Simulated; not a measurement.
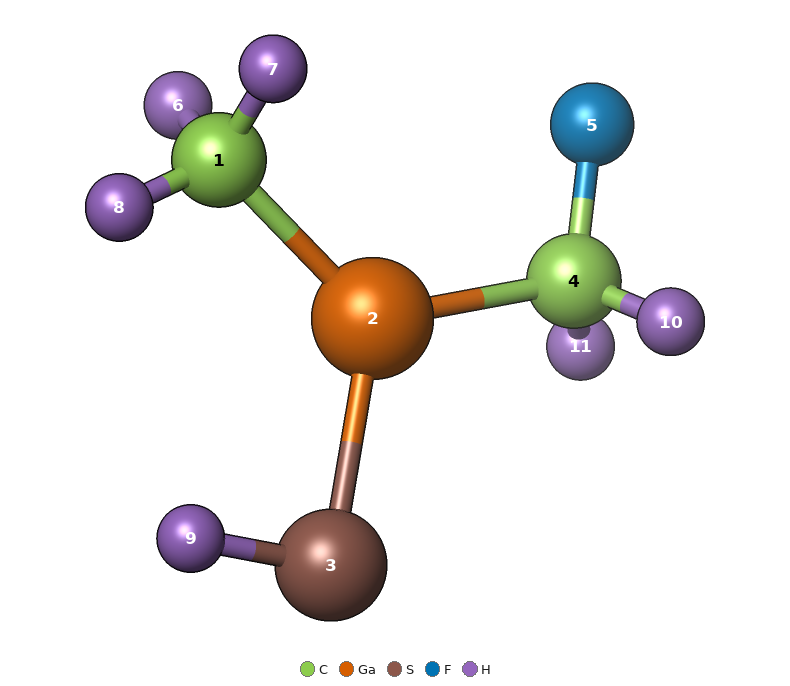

The geometry was computed by an optimisation with PBE-D4/def2-SVP. No frequency run is at hand to confirm it as a minimum.

Give these bond angles: Ga2–C1–H6, Ga2–C1–H7, Ga2–C1–H8, C1–Ga2–S3, C1–Ga2–C4, S3–Ga2–C4, Ga2–S3–H9, Ga2–C4–F5, Ga2–C4–H10, Ga2–C4–H11, F5–C4–H10, F5–C4–H11.

```csv
angle,degrees
Ga2–C1–H6,109.4
Ga2–C1–H7,109.6
Ga2–C1–H8,112.3
C1–Ga2–S3,120.9
C1–Ga2–C4,125.5
S3–Ga2–C4,113.6
Ga2–S3–H9,94.2
Ga2–C4–F5,110.1
Ga2–C4–H10,110.6
Ga2–C4–H11,110.6
F5–C4–H10,109.3
F5–C4–H11,109.3
```

The calculation behind this (11 atoms in its input) took 41 s of wall time on 4 threads of Arm Neoverse V2. The host was shared, and the program was a development build.
